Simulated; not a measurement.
System: Pt wire along [100], 4 atoms a period.

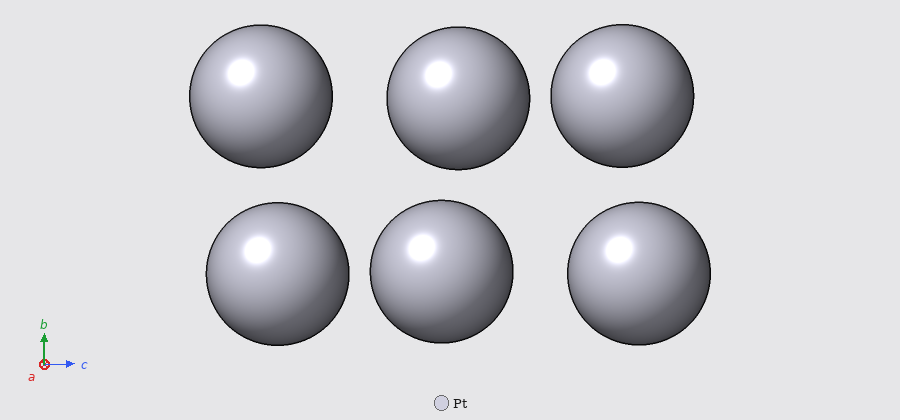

The structure (platinum light grey). Some periodic images of atoms are drawn too.

The cell holds 4 atoms: 4 Pt. Its edges and angles: a = 8.785 Å, b = 8.785 Å, c = 3.821 Å, α = 90.0°, β = 90.0°, γ = 90.0°. Vacuum lies along a and b. The structure's axis is c.

```
Pt
1.0
     8.78500    0.00000    0.00000
     0.00000    8.78500    0.00000
     0.00000    0.00000    3.82060
Pt
4
Direct
  0.39485 0.39485 0.00000
  0.60515 0.60515 0.00000
  0.39485 0.60515 0.50000
  0.60515 0.39485 0.50000
```

Computed with an electronic-structure code: DFT PBE, plane waves, PAW; bands of a perfect wire; PAW set soft_1. Run with cutoff 420 eV, 1×1×21 k-mesh, smearing width 0.05 eV, PAW set soft 1. Spin-orbit coupling is left out.

Q: What does the calculation give for the electronic bands?

An even count of 72 valence electrons could fill 36 bands, but bands overlap in energy here, so the system is a metal. Of the bands kept, 3 cross the Fermi level on this path.

The electronic bands at the labelled points (eV, zero at the Fermi level):

```
point  band 32  band 33  band 34  band 35  band 36  band 37  band 38  band 39
    Γ    -0.36    -0.36    -0.22    -0.22    -0.19     0.11     0.11     0.95
    Z    -1.06    -0.56    -0.56     0.01     0.01     0.32     0.32     2.88
```

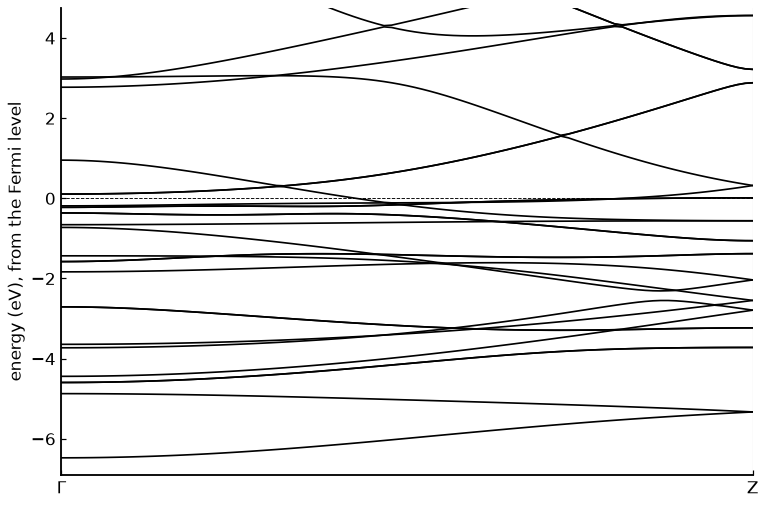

Electronic bands along the path.

The run (SCF, bands and DOS, PBE, Pt, 4 atoms, k-mesh 1×1×21, cutoff 420 eV) took 7.7 s on 4 threads of Arm Neoverse V2, shared host.

[Logs are printed without paths, hosts, clocks, repeated set-up lines and the standing remarks that a program may print on its own settings, such as how far it seeks lower states.]

[Hosts, paths, dates, database ids (printed as entryN), source tags and the programs' standing remarks are cut or masked in the printed files.]
